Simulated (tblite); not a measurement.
**[NO2]− (nitrite) at GFN1-xTB**

What is the vertical singlet–triplet gap of [NO2]− (nitrite) at GFN1-xTB? The job is set up through an ASE script.

The results are computed with tblite 0.8.0.

6 further runs of the same task are left out: 6 set aside as unsound or not needed.

## Step 1: The system as given

The species is [NO2]− (3 atoms), meant as a singlet with charge -1. SMILES: `O=N[O-]`. The coordinates come from a PBE0-D4/def2-TZVPD relaxation.

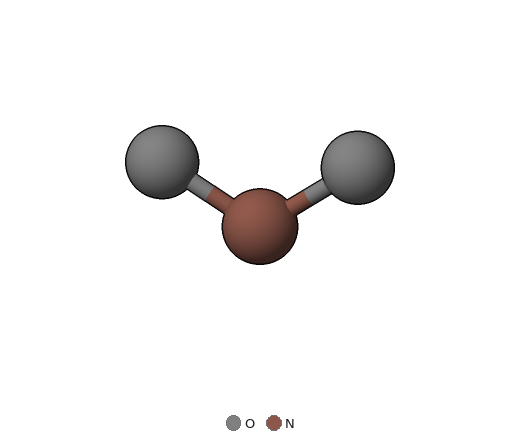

Viewed from a chosen angle; oxygen grey, nitrogen brown.

## Step 2: Energy and forces at GFN1-xTB

geom.xyz reads:

```xyz
3

O      0.322840     0.992650     0.287620
N      0.325750    -0.245400     0.151990
O     -0.648590    -0.747260    -0.439610
```

script.py reads:

```python
import json
import numpy as np
from ase.io import read
from tblite.ase import TBLite
from ase.units import kJ, mol as mol_
from ase.units import Debye

mol = read("geom.xyz")
start = mol.get_positions()

mol.calc = TBLite(
    method="GFN1-xTB",
    charge=-1,
    multiplicity=1,
    accuracy=0.1,
    spin_polarization=1.0,
    verbosity=0,
)
print(f"Energy: {mol.get_potential_energy() / (kJ / mol_):.6f} kJ/mol")
print(f"Dipole: {np.linalg.norm(mol.get_dipole_moment()) / Debye:.4f} D")
print("Charges:", np.round(mol.get_charges(), 4))
print("Forces (eV/angstrom):")
for a, F in zip(mol, mol.get_forces()):
    print(f"{a.symbol:<2} {F[0]:11.6f} {F[1]:11.6f} {F[2]:11.6f}")
json.dump(dict(energy=mol.get_potential_energy(), forces=mol.get_forces().tolist(), dipole=mol.get_dipole_moment().tolist(), charges=mol.get_charges().tolist(),
               symbols=mol.get_chemical_symbols(), start=start.tolist(), final=mol.positions.tolist()), open("results.json", "w"))
```

The run is started by

```sh
$ python script.py
```

What it wrote:

```text
Energy: -33322.459089 kJ/mol
Dipole: 1.4744 D
Charges: [-0.6288  0.2576 -0.6288]
Forces (eV/angstrom):
O     0.050782    2.133238    0.264392
N     1.604994   -1.209489    0.748821
O    -1.655775   -0.923749   -1.013213
```

It took 0.52 s on 1 thread of Intel Xeon 6975P-C (Granite Rapids), shared host; peak memory 0.089 GiB.

## Step 3: The triplet

molecule.xyz reads:

```xyz
3

O      0.322840     0.992650     0.287620
N      0.325750    -0.245400     0.151990
O     -0.648590    -0.747260    -0.439610
```

run.py reads:

```python
import json
import numpy as np
from ase.io import read
from tblite.ase import TBLite
from ase.units import Hartree
from ase.units import Debye

atoms = read("molecule.xyz")
start = atoms.get_positions()

atoms.calc = TBLite(
    method="GFN1-xTB",
    charge=-1,
    multiplicity=3,
    accuracy=0.1,
    spin_polarization=1.0,
)
print(f"Energy: {atoms.get_potential_energy() / Hartree:.6f} Eh")
print(f"Dipole: {np.linalg.norm(atoms.get_dipole_moment()) / Debye:.4f} D")
for a, q in zip(atoms, atoms.get_charges()):
    print(f"{a.symbol}{a.index + 1} {q:+.4f}")
print("Forces (eV/angstrom):")
for a, F in zip(atoms, atoms.get_forces()):
    print(f"{a.symbol:<2} {F[0]:11.6f} {F[1]:11.6f} {F[2]:11.6f}")
json.dump(dict(energy=atoms.get_potential_energy(), forces=atoms.get_forces().tolist(), dipole=atoms.get_dipole_moment().tolist(), charges=atoms.get_charges().tolist(),
               symbols=atoms.get_chemical_symbols(), start=start.tolist(), final=atoms.positions.tolist()), open("results.json", "w"))
```

The run is started by

```sh
$ python run.py
```

What it wrote:

```text
------------------------------------------------------------
  cycle        total energy    energy error   density error
------------------------------------------------------------
      1     -12.50209880441  -1.2530948E+01   6.2084387E-01
      2     -12.60929895854  -1.0720015E-01   2.7763830E-01
      3     -12.60955543869  -2.5648015E-04   1.3063292E-01
      4     -12.60960028192  -4.4843229E-05   5.4008116E-03
      5     -12.60960218778  -1.9058600E-06   2.0339770E-03
      6     -12.60960309884  -9.1105555E-07   2.0952278E-04
      7     -12.60960311481  -1.5974759E-08   4.9165143E-05
      8     -12.60960311553  -7.1713124E-10   3.9544109E-06
      9     -12.60960311554  -7.7289286E-12   5.5668992E-07
------------------------------------------------------------

 total:                                   0.002 sec
Energy: -12.609603 Eh
Dipole: 1.9060 D
O1 -0.6092
N2 +0.2184
O3 -0.6092
Forces (eV/angstrom):
O     2.014790    4.413571    1.597529
N     0.632318   -0.476823    0.294977
O    -2.647108   -3.936748   -1.892505
```

It took 0.77 s on 1 thread of Intel Xeon 6975P-C (Granite Rapids), shared host; peak memory 0.09 GiB.

## Step 4: Summary of results

At GFN1-xTB:

| quantity | value |
| --- | --- |
| singlet: total energy | -12.69185 Eh |
| singlet: largest force on an atom | 2.150 eV/Å |
| triplet: total energy | -12.60960 Eh |
| triplet: largest force on an atom | 5.108 eV/Å |
| vertical energy of the triplet above the singlet | 2.238 eV |

At this shape the triplet lies 2.24 eV (52 kcal/mol) above the singlet. The largest force (singlet) is 2.15 eV/Å: the shape isn't a stationary point for this species at this level. Mulliken charges (triplet) run from -0.61 on O3 to +0.22 on N2.
